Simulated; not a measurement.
## Run report: Ni, single-point calculation

System: Ni (Fd-3m, 2 atoms in the cell).
Method: DFT, PBEsol, plane waves, norm-conserving potentials, spin-polarised.

The run did not end well.

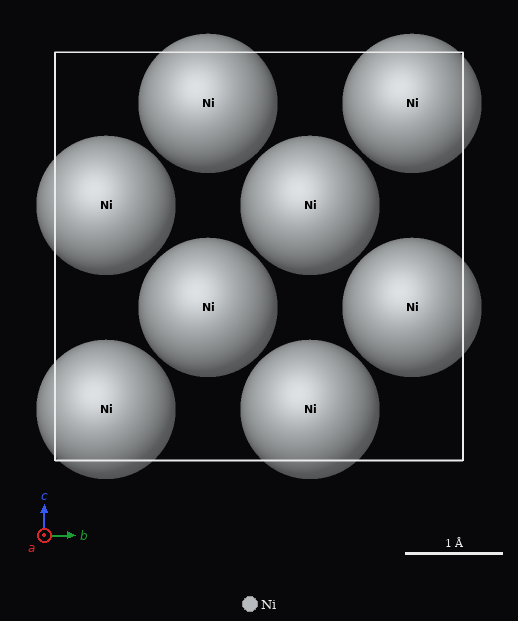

Figure 1. The structure as given in the input (spheres-only view of the cell 4 times as large as that of the calculation, set on its symmetry axes, along the a axis). An atom can appear more than once, as a periodic image.

**The input**
```yaml
crystal:
  lattice:
    - [0.0, 2.1125664118, 2.1125664118]
    - [2.1125664118, 0.0, 2.1125664118]
    - [2.1125664118, 2.1125664118, 0.0]
  atoms:
    - { symbol: Ni, position: [-0.125, -0.125, -0.125], spin: 1.0 }
    - { symbol: Ni, position: [0.125, 0.125, 0.125], spin: 1.0 }
magnetization:
  spin_polarized: true
kpoints:
  mp_grid: { grid: [14, 14, 14] }
scf:
  occupations: { method: fermi_dirac, width: 0.08 }
  max_iter: 5
hamiltonian:
  xc: pbesol
  pseudopotentials: { kind: nc }
output:
  forces: true
  stress: true
  eigenvalues: true
```

Hardware: 1 thread of Arm Neoverse V1, 112 GiB of memory available, shared host.

Run as:
```bash
dft run input.yaml --threads 1 --pin off --max-ram 3072MiB --backend cpu --events-out ev --progress --plain --runs-dir out
```

**Log**
```
Engine: dft, aarch64-unknown-linux-gnu
Pseudopotentials: kind: nc
Pseudopotential: Ni, nc, valence charge 18, recommended cutoff 1333.357926 eV (normal), Ni.nc.paw (PseudoDojo's, or run here from an input of PseudoDojo's: the run reads no file of this project's for it)
Functional definition: PBEsol
  exchange = pbesol_x
  correlation = pbesol_c
Crystal: 2 atoms, lattice volume = 18.857 Å³
Basis set: ecut = 1333.357926 eV, 2085 PW (Γ), exchange–correlation on 72×72×72 points (8 copies of the dense FFT grid, shifted against one another)
Bands: 23, of which v1, the nominal top of the filled ones, is band 18 counted from 1 (17 counted from 0)
Symmetry: 48 space group operations
Space group: Fd-3m (ITA 227), of the structure as read, at distance tolerance 2.7e-5 Å
Magnetic group: BNS 227.128 (UNI 1630), of the structure as read, at distance tolerance 2.7e-5 Å
k-points: 104 of 2744
Non-local potential: Ni, projectors of the file, l = 0: 2, l = 1: 2, l = 2: 2
Initial density: superposition of atomic densities (chi_scale 0.1, normalization cell)
Starting moments: Σ|m| = 2 μB on 2 of 2 sites
Initial wavefunctions: pseudopotential atomic-orbital guess
Functional: x = pbesol(κ = 0.804, μ = 0.12345679012345678), c = pbesol(β = 0.046)
SCF iter   1: F=—  HF=-9117.362524 eV  |F-HF|=—  |Δ(HF+E_count)|=         —  Δρ=7.36e-2 (↑5.75e-2 ↓7.36e-2)  dr2=1.40e0  dr2_m=3.64e-1  M=1.413 μB ∫|m|=1.425 μB  β_m=0.30  ethr=3.10e-3  ⟨swp⟩=6.0  Hψ=21558  notcnv=0
preconditioner: auto → Kerker (q_TF=auto, 3.039 Å⁻¹)  [metal: Δε(μ)=0.008 eV  Ē_g=12.173 eV  σ=0.080 eV  W_gap=0.03  n_scr=14 (ndim 8)  ℏωp=38.2 eV  f_vac=0.000  D(μ)=1.94/eV (n_scr^D=26)]
spin=Collinear: Kerker preconditioning applied to the charge; magnetization (m = ρ↑ − ρ↓) channel mixes plain (no charge-response kernel on spin).
SCF iter   2: F=—  HF=-9117.155348 eV  |F-HF|=—  |Δ(HF+E_count)|=   2.07e-1  Δρ=4.36e-2 (↑4.24e-2 ↓4.36e-2)  dr2=5.46e-1  dr2_m=1.72e-1  M=1.442 μB ∫|m|=1.461 μB  β_m=0.30  ethr=3.10e-3  ⟨swp⟩=2.0  Hψ=6990  notcnv=0  defer=13
spin-set hold released at iteration 2 (site moments show no strong build): the magnetisation degrees of freedom join the quasi-Newton model from the next iteration; the mixer history was kept
SCF iter   3: F=—  HF=-9117.023177 eV  |F-HF|=—  |Δ(HF+E_count)|=   1.32e-1  Δρ=3.00e-2 (↑3.00e-2 ↓2.43e-2)  dr2=1.01e-1  dr2_m=8.26e-2  M=1.457 μB ∫|m|=1.491 μB  β_m=0.30  ethr=1.52e-3  ⟨swp⟩=4.7  Hψ=33163  notcnv=0
SCF iter   4: F=—  HF=-9116.998675 eV  |F-HF|=—  |Δ(HF+E_count)|=   2.45e-2  Δρ=1.68e-2 (↑1.68e-2 ↓1.66e-2)  dr2=2.36e-2  dr2_m=3.38e-2  M=1.457 μB ∫|m|=1.503 μB  β_m=0.53  ethr=2.79e-4  ⟨swp⟩=4.1  Hψ=31366  notcnv=0
SCF iter   5: F=—  HF=-9116.999048 eV  |F-HF|=—  |Δ(HF+E_count)|=   3.73e-4  Δρ=3.32e-3 (↑2.57e-3 ↓3.32e-3)  dr2=1.35e-3  dr2_m=1.26e-4  M=1.443 μB ∫|m|=1.512 μB  β_m=0.74  ethr=6.55e-5  ⟨swp⟩=4.1  Hψ=30492  notcnv=0
```

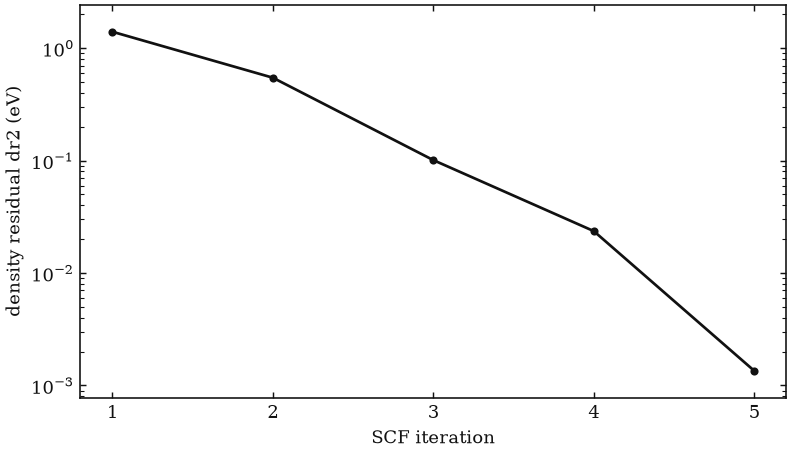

Figure 2. Convergence of the self-consistent field: density residual dr2 against the SCF iteration. The residual is still falling at the last step (down to 1.5 × 10⁻³), so the run was stopped before it got there.

```
Error: did not converge after 5 iterations: dr2 = 1.35e-3 (threshold 1.00e-7), under the density mixer `msr1`, which `scf.mixing.algorithm: auto` chose by the deck's other keys (type `scf.mixing.algorithm: msr1` to keep it); raise `scf.max_iter`, which need not help a stalled SCF, or adjust the mixing (`scf.mixing`) or, under a smearing, its width (`scf.occupations.width`, in either direction: another width is another result); this SCF holds its density and magnetisation to the symmetry operations that it keeps, and cannot end on a state that breaks one of them: if the state sought breaks one, re-run with `crystal.symmetry.detect: false`, without `crystal.symmetry.time_reversal: true`, on a non-collinear deck whose state breaks time reversal, with `crystal.symmetry.time_reversal: false` beside it (there exact exchange or a DFT+U term alone can polarise the run; a magnetic state wants starting moments), where the deck allows it (that run may end on another state, and need not converge either); this run sums exchange and correlation on more points than the dense box has (`basis.xc_grid`), where a deck that converges on the dense box may not converge: try another level (where the key is left out runs that use forces, runs that use the stress, dielectric runs by a finite field, finite-displacement phonons, runs of phonons.displacement_patterns under a GGA or a meta-GGA, phonons by method: dfpt, dielectric runs by the response, runs on support functions, runs on PAW files under a meta-GGA or a hybrid on one, runs at kind: all_electron or under a hybrid on a GGA, runs under a text's formulas of a gradient, and runs on PAW files that evaluate rPW86 or Becke's exchange or LYP's correlation can take a finer level, which can go by the root key accuracy; a number is taken as typed), or, where it is served, `1`, the dense box, on which forces and the stress change with where the atoms sit on the grid; a lower level also moves a field's Born charges, by the response (dielectric, § Limitations, in the input reference) or by a finite field; under a meta-GGA, try another mixer (`scf.mixing.algorithm: anderson` or `broyden`); mind that the stability of the state on which such a run converges can go unchecked at the default of `scf.lower_state_search`; see `basis.xc_grid`, Limitations — the other mixer that `auto` picks from is left to try (`scf.mixing.algorithm: broyden`); it can need more iterations, either can converge an SCF that the other leaves open, and the two can end on different states; the input reference at `scf.mixing.algorithm` says more, and from which start to try it
```

**What the run reported**

| quantity | value |
| --- | --- |
| outcome | not converged |
| space group (tolerance 0.01 Å) | Fd-3m (227) |
| wall time | 27 s |
| peak memory | 0.48 GiB |

**Diagnosis**

A setting was made wrong on purpose: too few SCF iterations. The cap is below what the field needs. The run did not converge: “did not converge after 5 iterations: dr2 = 1.35e-3 (threshold 1.00e-7), under the density mixer `msr1`, which `scf.mixing.algorithm: auto` chose by the deck's other keys (type `scf.mixing.algorithm: msr1` to keep it) …” Its last values are not results.
